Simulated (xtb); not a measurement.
# C3H7B3 (nido-2,3,4-C3B3H7) at GFN2-xTB (hess scc accuracy 0.005)

We compute the harmonic vibrations of C3H7B3 (nido-2,3,4-C3B3H7). 

The results are computed with xtb 6.7.1.

7 further runs of the same task are left out: 7 set aside as unsound or not needed.

### Step 1. The molecule

C3H7B3: 13 atoms, total charge 0, spin state singlet. Geometry: optimised at GFN2-xTB.

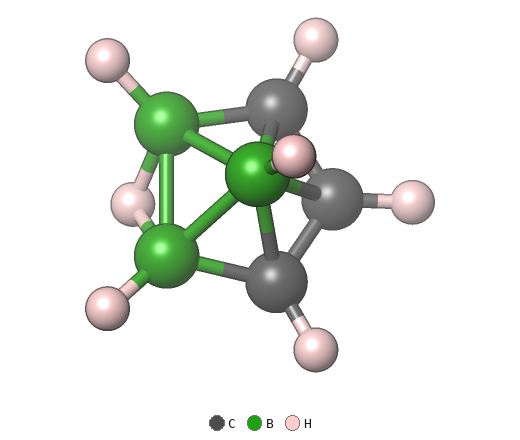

Viewed from a chosen angle; carbon dark grey, boron green, hydrogen pink.

### Step 2. The harmonic vibrations at GFN2-xTB (hess scc accuracy 0.005)

Contents of xtb.inp:

```
$hess
   sccacc=0.005
$end
```

Contents of geom.xyz:

```xyz
13
nido-2,3,4-C3B3H7
C     -0.88980    -0.96953    -0.04305
C     -1.04720     0.17950     0.76737
B      0.84711     0.51220    -0.93897
B     -0.08085     1.30479     0.39080
B      0.61992    -0.30906     0.61660
C      0.16868    -0.85901    -0.97540
H     -1.43366    -1.88926     0.12555
H     -1.70109     0.12134     1.62587
H      1.80968     0.81143    -1.53162
H      0.05941     2.30647     0.97761
H      1.24122    -0.90127     1.40314
H      0.48446    -1.74542    -1.50694
H     -0.07789     1.43782    -0.91094
```

The run is started by

```
$ xtb -I xtb.inp --hess --gfn2 --parallel 1 -- geom.xyz | tee run.log
```

Standard output:

```text
* xtb version 6.7.1
[...]
          :  # basis functions                  31          :
[...]
          :  # electrons                        28          :
[...]
          :  Hamiltonian                  GFN2-xTB          :
[...]
          :  net charge                          0          :
          :  unpaired electrons                  0          :
[...]
   *** convergence criteria satisfied after 13 iterations ***
[...]
         ::                     SUMMARY                     ::
         :::::::::::::::::::::::::::::::::::::::::::::::::::::
         :: total energy             -13.634933706598 Eh    ::
         :: gradient norm              0.000052355640 Eh/a0 ::
         :: HOMO-LUMO gap              5.291515591318 eV    ::
         ::.................................................::
         :: SCC energy               -13.842180973475 Eh    ::
         :: -> isotropic ES            0.062705736280 Eh    ::
         :: -> anisotropic ES          0.001466853494 Eh    ::
         :: -> anisotropic XC          0.007577464797 Eh    ::
         :: -> dispersion             -0.007843878019 Eh    ::
         :: repulsion energy           0.207247266878 Eh    ::
         :: add. restraining           0.000000000000 Eh    ::
         :: total charge               0.000000000000 e     ::
         :::::::::::::::::::::::::::::::::::::::::::::::::::::
[...]
        14        2.0000           -0.3625024              -9.8642 (HOMO)
        15                         -0.1680419              -4.5727 (LUMO)
[...]
     #   Z          covCN         q      C6AA      α(0)
     1   6 C        3.731    -0.025    21.117     6.560
     2   6 C        3.682    -0.122    23.070     6.878
     3   5 B        4.465     0.121    20.630     7.318
     4   5 B        4.466     0.121    20.630     7.318
     5   5 B        5.269     0.208    19.255     7.070
     6   6 C        3.682    -0.122    23.070     6.878
     7   1 H        0.925     0.016     2.799     2.616
     8   1 H        0.926     0.014     2.832     2.632
     9   1 H        0.939    -0.093     5.317     3.605
    10   1 H        0.939    -0.093     5.318     3.605
    11   1 H        0.941    -0.099     5.513     3.671
    12   1 H        0.926     0.014     2.832     2.632
    13   1 H        1.636     0.062     2.160     2.295
[...]
molecular dipole:
                 x           y           z       tot (Debye)
 q only:        0.020       0.186      -0.097
   full:       -0.415      -0.392      -0.056       1.458
molecular quadrupole (traceless):
[...]
 projected vibrational frequencies (cm⁻¹)
eigval :       -0.00    -0.00    -0.00    -0.00     0.00     0.00
eigval :      377.34   451.95   468.15   543.66   594.41   601.68
eigval :      673.42   690.45   703.56   794.58   794.81   817.68
eigval :      864.01   892.15   922.90   935.33   940.97  1035.72
eigval :     1066.34  1085.04  1115.68  1117.36  1252.00  1370.11
eigval :     1370.44  1426.93  1706.08  2646.72  2651.23  2685.43
eigval :     3044.62  3070.98  3075.37
 reduced masses (amu)
[...]
         ::                  THERMODYNAMIC                  ::
         :::::::::::::::::::::::::::::::::::::::::::::::::::::
         :: total free energy         -13.567221716374 Eh   ::
         ::.................................................::
         :: total energy              -13.634933706783 Eh   ::
         :: zero point energy           0.095197992000 Eh   ::
         :: G(RRHO) w/o ZPVE           -0.027486001592 Eh   ::
         :: G(RRHO) contrib.            0.067711990409 Eh   ::
         :::::::::::::::::::::::::::::::::::::::::::::::::::::
[...]
          | TOTAL ENERGY              -13.634933706783 Eh   |
          | TOTAL ENTHALPY            -13.533581707987 Eh   |
          | TOTAL FREE ENERGY         -13.567221716374 Eh   |
          | GRADIENT NORM               0.000052673222 Eh/α |
[...]
```

Standard error:

```text
normal termination of xtb
```

Run time: 1.3 s. Hardware: 1 thread of Intel Xeon at 2.50GHz (Skylake/Cascade Lake), shared host.

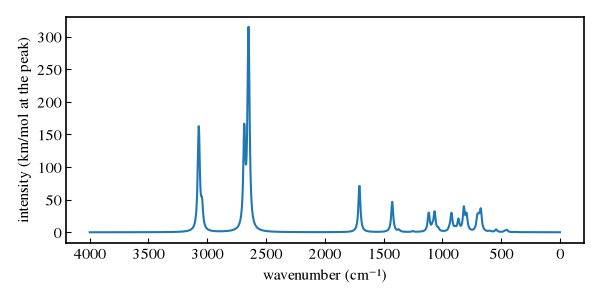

Harmonic infrared spectrum, unscaled, lines broadened by 10 cm⁻¹.

### Step 3. What came out

Level: GFN2-xTB (hess scc accuracy 0.005).

| quantity | value |
| --- | --- |
| total energy | -13.63493 Eh |
| dipole moment | 1.46 D |
| HOMO energy | -9.86 eV |
| LUMO energy | -4.57 eV |
| HOMO–LUMO gap | 5.29 eV |
| dispersion energy | -20.59 kJ/mol |
| mean polarisability (D4 model) | 63.1 bohr³ |
| lowest harmonic wavenumber | 377 cm⁻¹ |
| highest harmonic wavenumber | 3075 cm⁻¹ |
| zero-point energy | 249.9 kJ/mol |

**Reading.** All 33 modes are real, so the shape is a minimum at this level.
